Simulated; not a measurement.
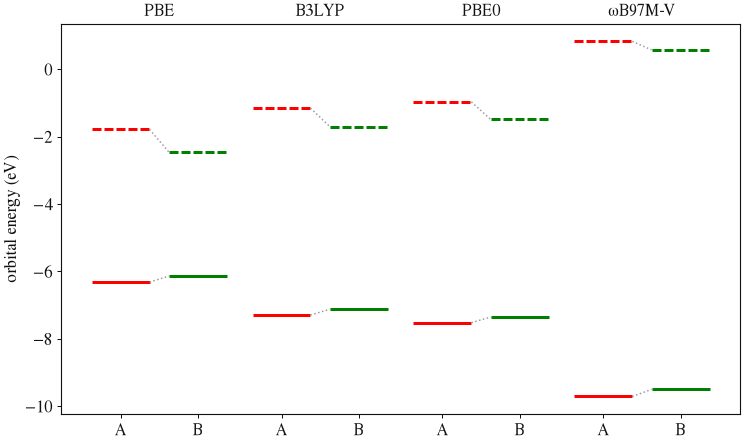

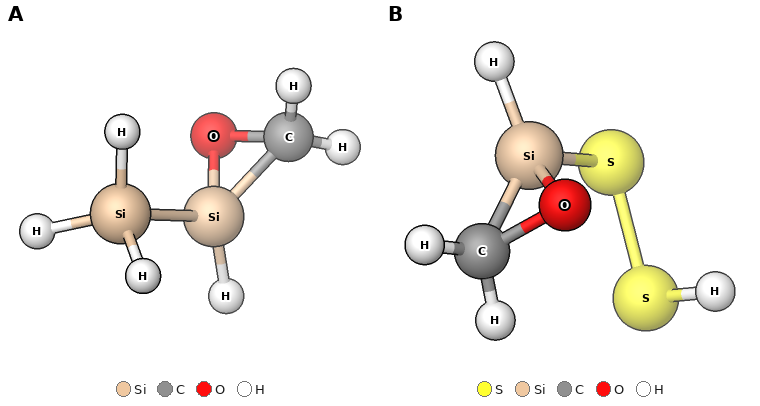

One change: A, CH₆OSi₂ (SMILES [SiH3][Si@@H]1CO1), becomes B, CH₄OS₂Si (SMILES SS[Si@H]1CO1). SiH₃ on Si is replaced by HS₂. HOMO (solid) and LUMO (dashed) computed in def2-TZVPP at PBE0-D4/def2-TZVP geometries, both minima by their frequencies, gas phase. Empty levels above zero depend strongly on the basis.

> What does the change do to HOMO and LUMO?

PBE: the HOMO rises by 0.18 eV, the LUMO falls by 0.67 eV, and the separation goes from 4.53 to 3.68 eV. B3LYP: the HOMO rises by 0.17 eV, the LUMO falls by 0.55 eV, and the separation goes from 6.14 to 5.42 eV. PBE0: the HOMO rises by 0.16 eV, the LUMO falls by 0.52 eV, and the separation goes from 6.55 to 5.87 eV. ωB97M-V: the HOMO rises by 0.21 eV, the LUMO falls by 0.25 eV, and the separation goes from 10.54 to 10.08 eV.

> Do the functionals agree on the effect?

They agree on the direction for both levels; the HOMO shift lies between 0.16 and 0.21 eV and the LUMO shift between −0.67 and −0.25 eV, while the separations themselves differ by up to 6.4 eV between functionals.

Note: one conformer of each flexible molecule.
